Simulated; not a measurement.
# A ladder of settings on Σ7 (111) twist boundary in Au (42 atoms), part 2 of 2

One fixed geometry of Σ7 (111) twist boundary in Au (42 atoms) is solved on a ladder of settings. A setting counts as converged where the r.m.s. difference of forces stays under 1 % of the r.m.s. force.

Kohn-Sham DFT, PBE, PAW (set soft_2), plane waves.

The cell: 42 Au. The host structure and its lattice constant were typed by rule, without a check against the phase diagram. The levels lack spin–orbit coupling.

So far. Step 4 (Own harder PAW set (617 eV)): Forces differ from the reference by 0.18 meV/Å r.m.s., 0.20 % of their size; the pressure by +0.065 GPa. It took 4.5 min and 10 cycles; the reference's time can't be set against it, since the two runs asked for unlike analyses. Step 5 (Cutoff 200 eV): Forces differ from the reference by 307 meV/Å r.m.s., 345 % of their size, far over a tolerance of 1 %; the energy by +9653 meV/atom and the pressure by +5.1 GPa. The setting is coarser than the default on purpose.

## Step 6: Support functions medium

With localised support functions most steps grow linearly with size, though the diagonalisation grows faster unless the density matrix is cut; this run measures error and cost at this size. The level medium gives here a grid of 36×36×72 points and a radius of 3.91 Å.

This step: Kohn-Sham DFT, PBE, PAW (set soft_2), localised support functions (medium).

Contents of input.yaml:

```yaml
crystal:
  lattice:
    - [7.62924, 0.0, 0.0]
    - [3.81462, 6.60712, 0.0]
    - [0.0, 0.0, 14.29084]
  atoms:
    [... the 42 atom lines of step 2 ...]
kpoints:
  mp_grid: { grid: [3, 3, 1] }
hamiltonian:
  xc: pbe
scf:
  occupations: { method: cold, width: 0.15 }
  eigensolver: { kind: { support_functions: { accuracy: medium } } }
  mixing: { beta: 0.4 }
  max_iter: 150
output:
  forces: true
  stress: true
```

Started as:

```console
$ dft run input.yaml --threads 4 --pin off --max-ram 8192MiB --backend cpu --events-out ev --progress --plain --runs-dir out
```

Numbers of over 12 decimals in the logs are rounded to 6 here.

Output:

```text
Warning: scf.eigensolver.kind.support_functions: disabling space-group detection — the functions' gradient is summed over unrotated k-points, so no spatial operation reduces the k-mesh or symmetrises the density; time reversal is kept, so that k and −k are solved as one point where they differ and the mesh holds both, and exact exchange and, on two spinor components, a DFT+U term hold to it where the run has them: [...]
settings of this run that can trade accuracy for cost: scf.eigensolver.kind.support_functions [...]
[...]
Crystal: 42 atoms, lattice volume = 720.363 Å³
Basis set: ecut = 420 eV, 14093 PW (Γ), exchange–correlation on 108×108×192 points (8 copies of the dense FFT grid, shifted against one another)
Bands: 479, of which v1, the nominal top of the filled ones, is band 399 counted from 1 (398 counted from 0)
Symmetry: 1 space group operations
k-points: 5 of 9 (time reversal used)
[...]
Eigensolver: Support functions (medium, 36×36×72 points, laid for a spacing of at most 0.220337 Å, radius 3.907043 Å, 1 species' potentials softened for the grid, 1 wholly corrected for its errors in the mean over positions, 1 with the egg-box correction, energy correction by stochastic trace)
[...]
SCF iter   1: F=—  HF=-552250.082438 eV  |F-HF|=—  |Δ(HF+E_count)|=         —  Δρ=4.96e-2  dr2=1.53e1  ethr=1.00e-1
[...]
SCF iter  25: F=—  HF=-552268.836846 eV  |F-HF|=—  |Δ(HF+E_count)|=   1.95e-3  S|Δr|=    0.00e0  Δρ=1.49e-5  dr2=1.38e-6  ethr=3.88e-11  κ⁻¹=1.7e-5(r=7)
SCF iter  26: F=-552268.838663 eV  HF=-552268.838663 eV  |F-HF|=4.22e-7  |Δ(HF+E_count)|=   1.82e-3  S|Δr|=    0.00e0  Δρ=1.04e-5  dr2=6.71e-7  ethr=3.88e-11
SCF 1 converged in 26 iterations: F = -552268.905975 eV  dr2 = 6.71e-7
[...]
SCF converged after 26 iterations
[...]
Free energy (F): -552268.905975 eV
[...]
Internal energy: -552268.778680 eV  (E = F + TS)
E sigma→0 (E₀):  -552268.863543 eV
Entropy (-TS):   -0.127295 eV (-3.031 meV/atom)
Fermi energy:    20.537214 eV
[...]
Σ components = -552268.905975   (vs F -552268.905975, Δ=0.00e0)
--- Forces (eV/Å), atoms counted from 1 ---
  atom   1  Au    -0.02609167    -0.04791393     0.04527867
  atom   2  Au    -0.00697334    -0.02595978    -0.05400646
  atom   3  Au    -0.06208607    -0.01421941     0.09550276
  atom   4  Au     0.01999253    -0.02505834     0.02150470
[...]
atom  42  Au    -0.01856199    -0.01677087     0.08288513
  max |Σ_I F_I| component: 2.24e-2 eV/Å
--- Stress (GPa, compression-positive) ---
        8.896299      -0.000382       0.000024
       -0.000382       8.906062      -0.000790
        0.000024      -0.000790      11.006134
  P = ⅓ Tr σ = 9.6028 GPa (96.028 kbar)
--- Band table (eV; the first three rows and the last of 5) ---
[...]
guard bands above this table: 69 of the run's 479 bands (output.publish_guard_bands: true publishes all)
[...]
```

Run time: 5.5 min. Hardware: 4 threads of Arm Neoverse V2, shared host; peak memory 2.3 GiB; 21 min of CPU time.

The program notes that the band table was not solved further than the SCF left it and it switched symmetry off.

Keys that differ from the reference: support_functions.accuracy = "medium", scf.max_iter = 150 and scf.mixing.beta = 0.4.

Forces differ from the reference by 0.72 meV/Å r.m.s., 0.81 % of their size, within a tolerance of 1 %; the energy by -1.5 meV/atom and the pressure by +0.024 GPa. It took 5.5 min and 26 cycles; the reference's time can't be set against it, since the two runs asked for unlike analyses.

## Step 7: All settings compared

Differences are against the plane-wave reference (Kohn-Sham DFT, PBE, PAW (set soft_2), plane waves), whose r.m.s. force component is 0.0891 eV/Å. Energies are set beside the reference only for runs with its functional, potentials and electron count. The program adds a Pulay correction for the finite basis to its stress, so pressure follows the cutoff otherwise than in a code without one. Times are for 4 threads of Arm Neoverse V2, shared host. The reference's time includes the DOS and grids, which some other runs skip.

```
                        run  Δ force, r.m.s. (meV/Å)  share of r.m.s. force (%)  Δ energy (meV/atom)  Δ pressure (GPa)  cycles     time  host memory (GiB)
                  reference                        -                          -                    -                 -       7  2.4 min                4.8
 functional r2SCAN (500 eV)                     5.00                       5.61                    -             -3.80       9    4 min                5.4
own harder PAW set (617 eV)                    0.181                      0.203                    -             0.065      10  4.5 min                4.3
              cutoff 200 eV                      307                        345                 9653              5.11       9     60 s                2.8
   support functions medium                    0.719                      0.807                -1.49            0.0237      26  5.5 min                2.3
```

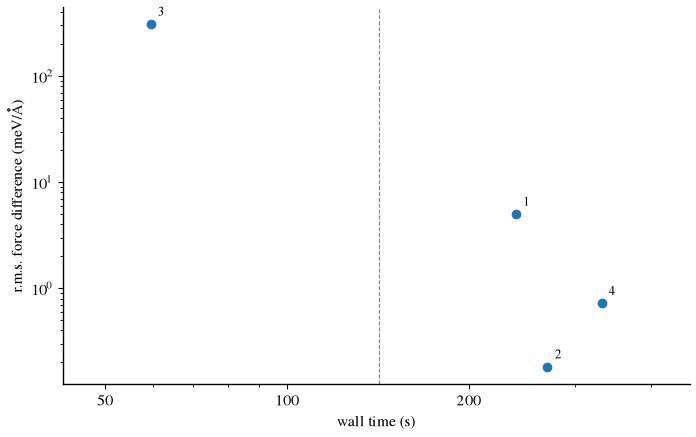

Force difference from the reference against wall time; the dashed line marks the reference's time. Points: 1 functional r2SCAN (500 eV); 2 own harder PAW set (617 eV); 3 cutoff 200 eV; 4 support functions medium.

## Step 8: What the reference run shows

With the settings judged, the reference run is read for its physics.

Neighbours are counted within 3.23 Å (Au-Au).

Length of the force by element and coordination:

```
element  coordination  atoms  mean length of the force (eV/Å)  spread   least   most
     Au           all     42                            0.129  0.0855   0.025  0.299
     Au            10      8                            0.269  0.0327   0.214  0.299
     Au            11     12                            0.142  0.0618  0.0699  0.237
     Au            12     22                           0.0698  0.0266   0.025  0.128
```

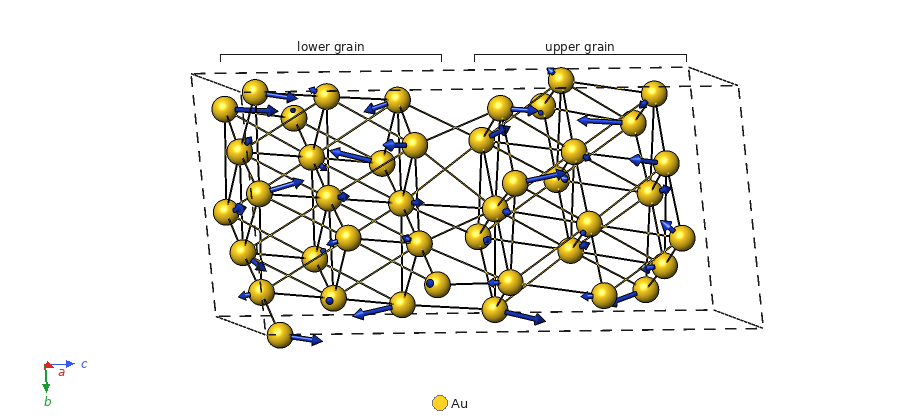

Forces as arrows; the longest in the cell is 0.299 eV/Å. Some periodic images of atoms are drawn too.

By region:

```
     region  atoms  mean length of the force (eV/Å)
lower grain     21                            0.129
upper grain     21                            0.129
```

States in the cell by windows of 1 eV, zero at the Fermi level; the larger projections on atomic orbitals stand beside the total:

```
from (eV)  to (eV)  total  Au d  lower grain  upper grain  Au s
      -10       -9    1.8   0.0          0.9          0.9   1.7
       -9       -8    5.6   0.3          2.8          2.8   5.2
       -8       -7   19.2   9.3          9.6          9.6   9.8
       -7       -6   64.6  54.8         32.2         32.2   9.5
       -6       -5   73.7  70.1         36.5         36.5   2.8
       -5       -4   94.7  89.4         46.7         46.7   3.8
       -4       -3   76.5  72.5         37.6         37.6   2.6
       -3       -2   85.9  83.0         42.6         42.6   2.1
       -2       -1   27.6  24.1         13.5         13.5   2.9
       -1        0   12.9   5.5          5.4          5.4   5.3
        0        1   12.0   3.5          4.5          4.5   5.6
        1        2   10.1   1.5          2.6          2.6   3.7
        2        3   12.9   1.7          4.4          4.4   7.0
        3        4   14.7   1.4          4.9          4.9   8.3
        4        5   10.4   0.5          2.1          2.1   3.6
```

The stored curve holds about 462 of the 798 electrons; the rest, give or take the few that broadening carries across the Fermi level, lie in deeper levels below its range.

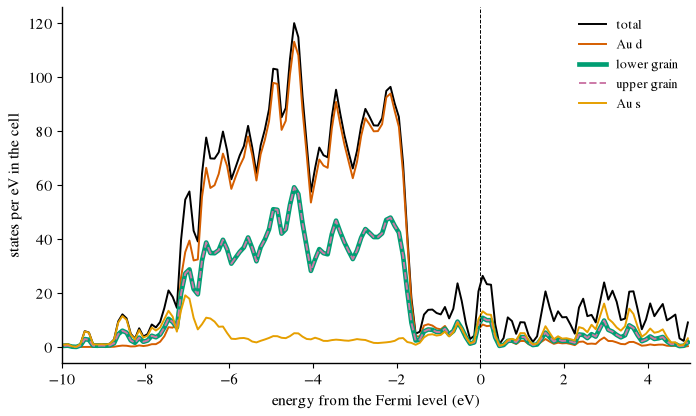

Total and projected density of states, with the broadening of the input.

The levels nearest the highest filled one (over half full), pooled over k-points and spins:

```
level less the highest filled one (eV)  occupation
                                -0.433        2.00
                                -0.351        2.02
                                -0.344        2.02
                                -0.294        2.06
                                     0        1.05
                                     0        1.05
                                0.0055       0.992
                                 0.018       0.873
                                0.0257       0.801
                                0.0257       0.801
                                0.0484       0.606
                                0.0484       0.606
```

Planar average of the electrostatic potential energy along the normal, with the Fermi level as zero, after a running mean with a triangular window 4 Å wide at its base:

```
height (Å)  potential energy (eV)
       0.0                  -8.69
       0.6                  -8.86
       1.2                  -8.73
       1.6                  -8.78
       2.2                  -8.99
       2.8                  -8.98
       3.4                  -8.76
       4.0                  -8.76
       4.5                  -8.86
       5.1                  -8.66
       5.7                  -8.19
       6.3                  -8.07
       6.8                  -8.48
       7.3                  -8.77
       7.9                  -8.83
       8.5                  -8.72
       9.1                  -8.90
       9.7                  -9.02
      10.1                  -8.93
      10.7                  -8.73
      11.3                  -8.80
      11.9                  -8.81
      12.5                  -8.43
      13.0                  -8.10
      13.5                  -8.13
      14.1                  -8.59
```

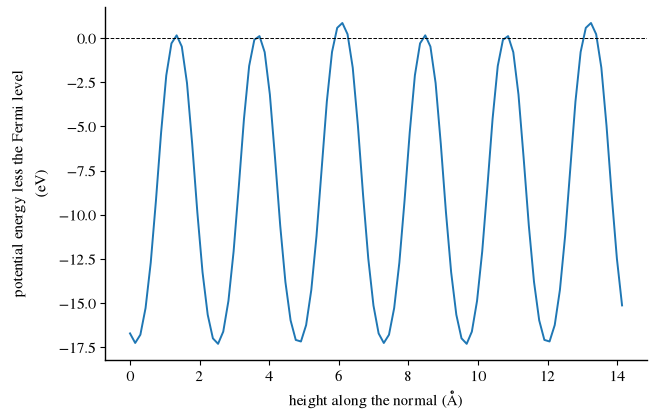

Planar average of the electrostatic potential energy; the dashed line is the Fermi level.

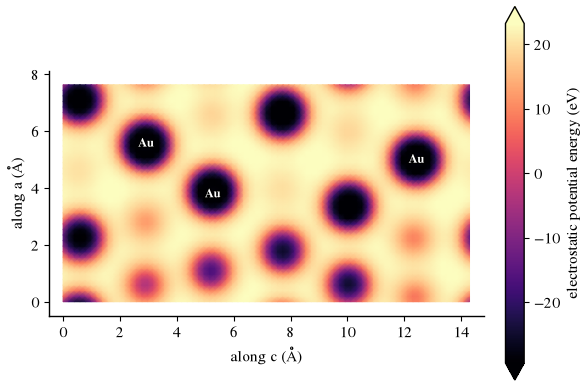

Electrostatic potential energy in the ca plane at fractional y = 0.057, with atoms of Au within 0.2 Å of it. With pseudopotentials it is smooth inside the atoms' cores, unlike the true potential.

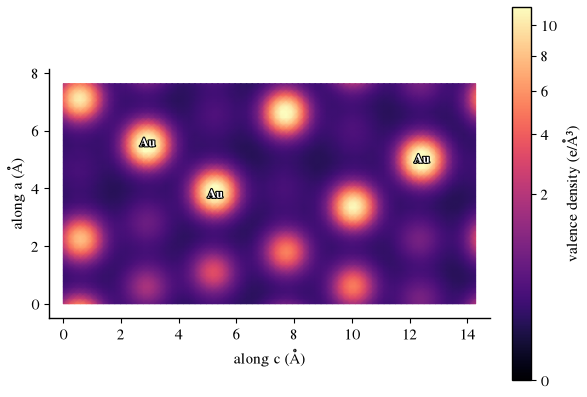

Valence density in the ca plane at fractional y = 0.057, with atoms of Au within 0.2 Å of it. It is the smooth field of the valence electrons, not physical close to the nuclei. The colour scale is stretched toward low values.

Forces differ by site in this geometry: Au atoms with 10 neighbours bear 0.27 eV/Å on average, against 0.070 eV/Å for those with 12. Within 0.4 eV of the Fermi level the largest share is Au s (60 % of the projected weight).

## Step 9: Distances and neighbours

Bonds and neighbours are counted at the geometry of the runs.

Density 19.1 g/cm³, 17.15 Å³ an atom.

Pair distribution function in bins of 0.2 Å:

```
r (Å)  total
 2.60   0.32
 2.80   6.12
 3.00   2.80
 3.20   0.23
 3.40   0.23
 3.60   0.23
 3.80   0.16
 4.00   1.31
 4.20   0.69
 4.40   0.20
 4.60   0.19
 4.80   0.65
 5.00   4.60
 5.20   0.40
 5.40   0.50
 5.60   0.59
 5.80   1.84
 6.00   0.38
 6.20   0.34
 6.40   2.10
 6.60   0.67
 6.80   0.27
 7.00   0.84
 7.20   0.82
 7.40   0.67
 7.60   3.18
 7.80   0.82
```

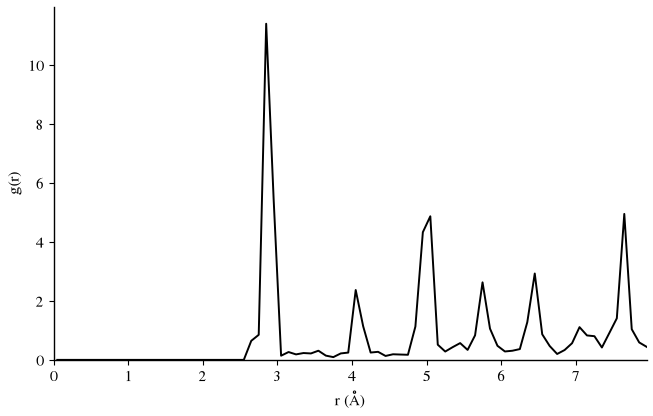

Pair distribution functions.

Bonds by pair of elements; cutoffs follow the first minimum of g(r), held within bounds set by covalent radii, and pairs that aren't listed don't count as bonded:

```
pair A-B  cutoff (Å)  bonds  mean length (Å)  spread (Å)  shortest (Å)  B about A  A about B
   Au-Au        3.23    238             2.88       0.068          2.62       11.3       11.3
```

How many atoms have how many bonded neighbours:

```
element  mean  10  11  12
     Au  11.3   8  12  22
```

Bond length by coordination (bonds to H left out):

```
element  coordination  atoms  mean bond length (Å)
     Au            10      8                  2.85
     Au            11     12                  2.88
     Au            12     22                  2.89
```

The first maximum of g(r) stands at about 2.88 Å. By these cutoffs 52 % of Au atoms have 12 bonded neighbours. Bonds at Au atoms with 10 neighbours average 2.85 Å, against 2.89 Å at those with 12.

A closer look about Au13, which has 10 bonded neighbours where the commonest count for Au is 12: 11 atoms, nearest first, numbered in the order of the input, with positions taken from that point.

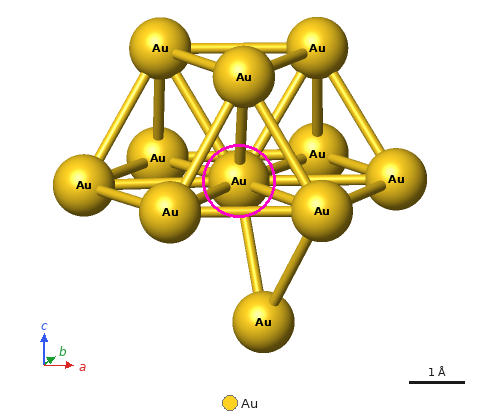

The atoms of the table, within 3.0 Å (arrows a, b, c point along x, y, z); some may hide others; the central atom is ringed.

```
atom      x      y      z  distance (Å)  bonds      Fx      Fy  Fz (eV/Å)
Au13   0.00   0.00   0.00          0.00     10   0.067   0.029      0.201
Au36   0.67  -0.66  -2.48          2.65     11   0.057   0.070     -0.219
 Au1  -2.10   1.83  -0.05          2.79     11  -0.026  -0.049      0.045
 Au2  -1.58   0.26   2.35          2.85     12  -0.007  -0.025     -0.053
 Au9  -2.67  -1.03  -0.03          2.86     12  -0.018   0.017     -0.083
Au14   1.14   1.21   2.33          2.86     12  -0.020  -0.015      0.002
 Au5   2.78   0.81   0.04          2.89     10  -0.040   0.018      0.296
Au10   0.67   2.82   0.00          2.90     11   0.057  -0.069      0.219
 Au4   0.59  -1.64   2.32          2.90     12   0.020  -0.025      0.022
Au16   2.18  -1.96  -0.05          2.93     12   0.019   0.080      0.098
 Au3  -0.45  -2.92  -0.03          2.96     11  -0.063  -0.015      0.097
```

The column of bonds counts only the pairs Au-Au within 3.23 Å; other neighbours, such as metal atoms beside each other in a compound, aren't counted, and periodic images can show an atom twice.

## Step 10: Summary of results

```json
{"free energy per atom": "-13149.2582 eV/atom", "density": "19.07 g/cm³", "pressure": "9.579 GPa", "r.m.s. force component": "0.08912 eV/Å", "wall time of the 5 DFT runs": "17 min"}
```

**Reading.** No finished run tests a higher cutoff or a denser k-mesh on its own, so convergence there is open, and in a cell without a clear gap sampling can be the largest error. Of the numerical variants, support functions medium (0.81 %) stays within 1 % of the reference; cutoff 200 eV (345 %) lies over 1 %. Among the changes of functional, dispersion, potentials or spin set against this reference, functional r2SCAN (500 eV) moves the forces most, by 5.0 meV/Å r.m.s. (5.6 %). At 42 atoms the run with support functions medium takes roughly 2.3 times the time of plane waves (whose run also made extra analyses, so the like-for-like ratio is larger), in 26 SCF cycles against 7. Differences between support functions and plane waves include what basis error the plane-wave run still has.

12 levels are partly filled, by over 2 % (on the run's k-points), as in a metal. Forces differ by site in this geometry: Au atoms with 10 neighbours bear 0.27 eV/Å on average, against 0.070 eV/Å for those with 12. Counting bonds as in the table, 52 % of Au atoms have 12 bonded neighbours.

Caveats: The pressure of 9.6 GPa shows the cell to be compressed for this functional.

[Logs are printed without paths, hosts, clocks, repeated set-up lines and the standing remarks that a program may print on its own settings, such as how far it seeks lower states.]

[Hosts, paths, dates, database ids (printed as entryN), source tags and the programs' standing remarks are cut or masked in the printed files.]
